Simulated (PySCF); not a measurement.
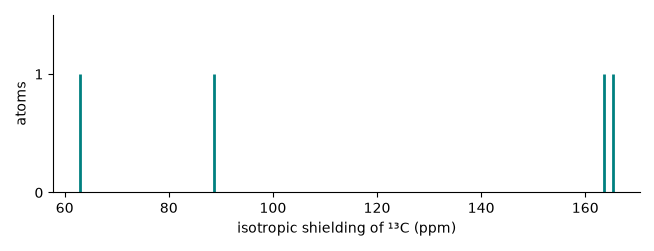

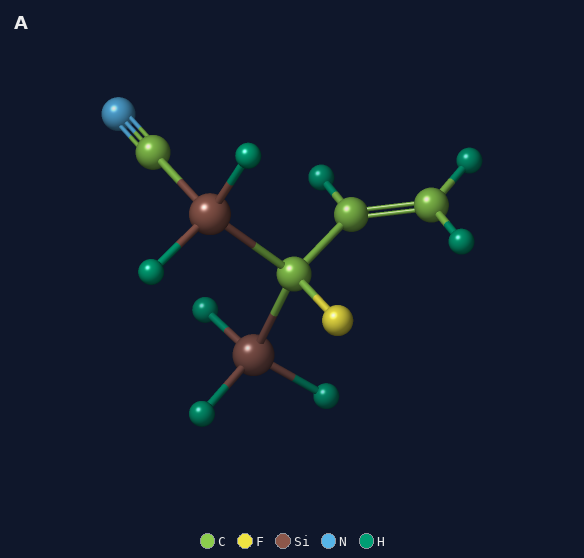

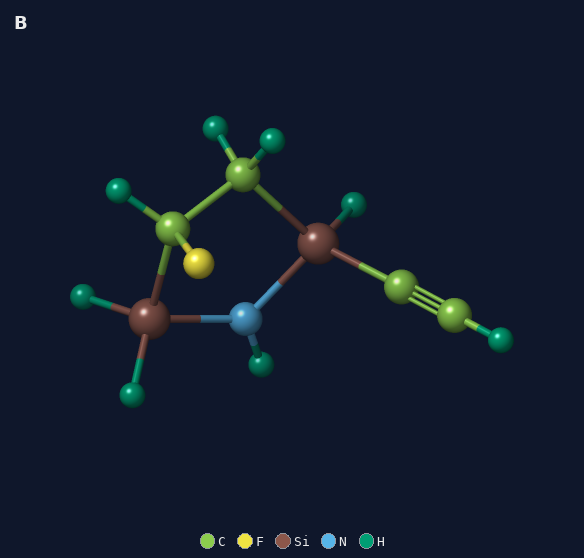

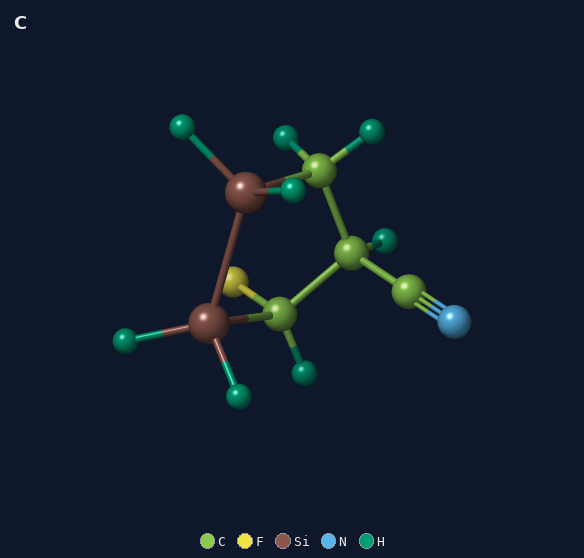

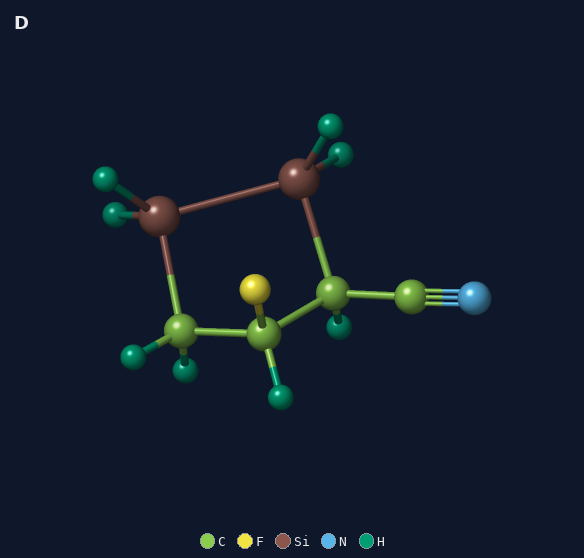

The sticks are computed shieldings of one of the molecules, for one fixed geometry (GFN2-xTB) with near-equal lines merged to their mean. Low shielding means a high chemical shift. Method: GIAO PBE0/pcSseg-1 NMR shielding, non-relativistic, gas phase (PySCF 2.14.0).

Match the spectrum to a structure.

Answer. D, `N#C[C@@H]1[SiH2][SiH2]C[C@@H]1F`. Its 4 C atoms give lines at 62.9, 88.7, 163.6, 165.4 ppm.

The geometry is semi-empirical. Around Si such bond lengths and angles can be off by a tenth of an ångström or more and by several degrees, and values that hang on the shape move with them.

Timing: 4 timed runs behind this (PBE0/pcSseg-1 NMR shielding; inputs of 16 atoms) needed 36 to 57 s of wall time each, on one thread of Intel Xeon Platinum 8488C. The hosts were shared, so the times are rough.
